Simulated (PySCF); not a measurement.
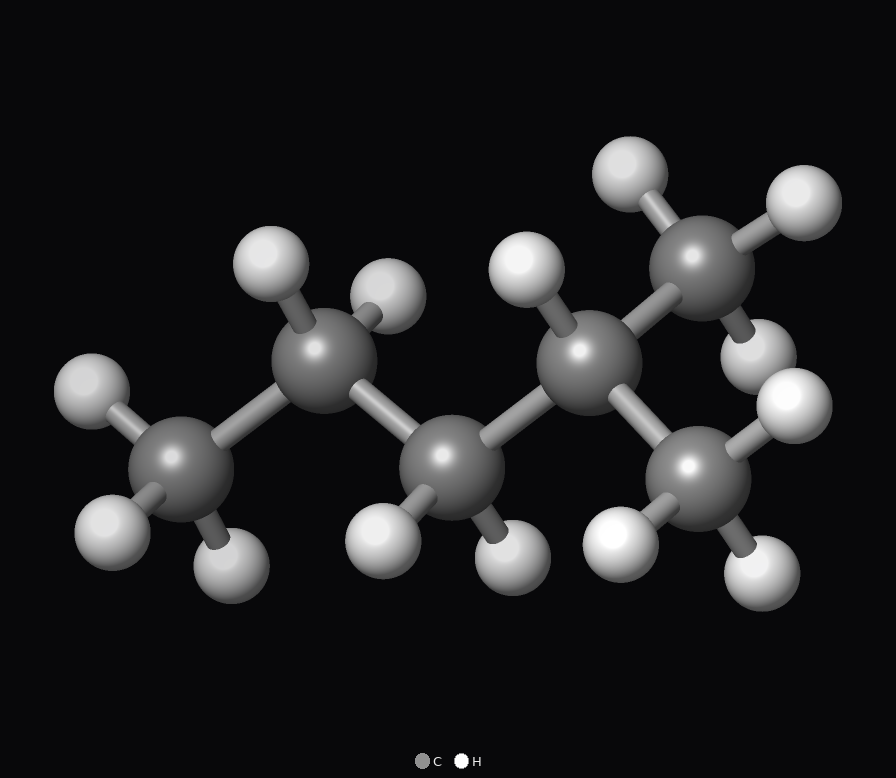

The geometry was computed by an optimisation with GFN2-xTB. No frequency run is at hand to confirm it as a minimum. Properties computed with PBE0/def2-SVPD, gas phase (PySCF 2.14.0). Excitations: vertical, linear response.

Give the dipole moment at this level.

0.13 D.

What is the HOMO–LUMO gap?

9.48 eV.

Estimate the mean static polarisability.

75.1 bohr³.

What is the lowest vertical singlet excitation?

8.36 eV.

Cost: the TDDFT PBE0/def2-SVPD run behind this (20 atoms in its input) needed 40 s (wall time) on one thread of Arm Neoverse V1, with a peak memory of 0.91 GiB. The host was shared with other jobs, which can slow a run.
